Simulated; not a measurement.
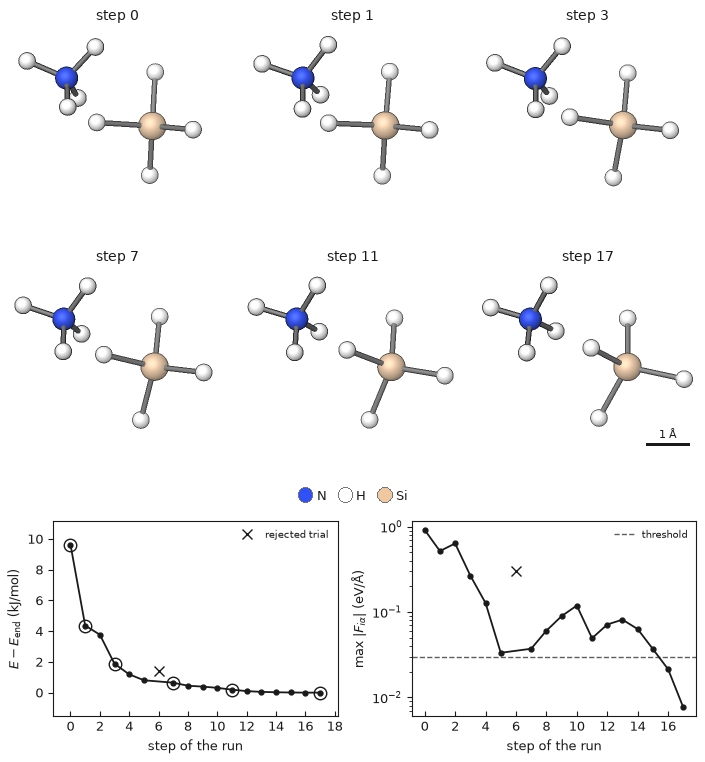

Frames of a relaxation of SiNH8 (charge +1) (coarse preliminary run), marked on the history of the run. Style: ball-and-stick. Shown from a free direction.

These are results of RKS PBE-D4/def2-SVP, not measurements. Settings: force threshold 0.03 eV/Å; at most 250 steps.

> Describe the path.

After 16 accepted moves (17 points after the start) the energy has fallen by 9.62 kJ/mol. The largest force component goes from 0.92 to 0.0076 eV/Å. The line search rejected the trial step at point 6 of the run, counted from 0. An H atom moves most after the best rigid fit: 0.79 Å. By element the largest moves are H 0.79 Å, N 0.17 Å, Si 0.14 Å. Among the contacts that change: H–Si 1.444 → 1.496 Å, H–N 1.082 → 1.069 Å, H–N 1.028 → 1.036 Å. Bond angles that change, for instance: H–Si–H 101.0° → 105.5°, H–Si–H 116.3° → 113.2°, H–Si–H 107.9° → 105.5°. From step 0 to 1: an H atom moves most (0.20 Å), energy −5.26 kJ/mol. From step 1 to 3: an H atom moves most (0.22 Å), energy −2.49 kJ/mol. From step 3 to 7: an H atom moves most (0.18 Å), energy −1.23 kJ/mol. From step 7 to 11: H atoms move most (0.25 Å), energy −0.45 kJ/mol. From step 11 to 17: an H atom moves most (0.26 Å), energy −0.20 kJ/mol.

| step | E − E(0), kJ/mol | largest force component, eV/Å | note |
| --- | --- | --- | --- |
| 0 | 0.00 | 0.9161 |  |
| 1 | -5.26 | 0.5182 |  |
| 2 | -5.85 | 0.6361 |  |
| 3 | -7.75 | 0.2675 |  |
| 4 | -8.43 | 0.1278 |  |
| 5 | -8.82 | 0.0333 |  |
| 6 | -8.19 | 0.3051 | rejected |
| 7 | -8.98 | 0.0372 |  |
| 8 | -9.17 | 0.0605 |  |
| 9 | -9.23 | 0.0896 |  |
| 10 | -9.31 | 0.1192 |  |
| 11 | -9.43 | 0.0494 |  |
| 12 | -9.52 | 0.0715 |  |
| 13 | -9.57 | 0.0815 |  |
| 14 | -9.60 | 0.0632 |  |
| 15 | -9.61 | 0.0369 |  |
| 16 | -9.62 | 0.0214 |  |
| 17 | -9.62 | 0.0076 |  |

The run behind this (10 atoms in its input) took 16 s (wall time) on 2 threads of Arm Neoverse V1. The command was `dft run in.yaml --threads 2 --pin off --events-out ev --progress --plain --max-ram 5222MiB`. The host was shared, so the time is rough. The program was a development build.
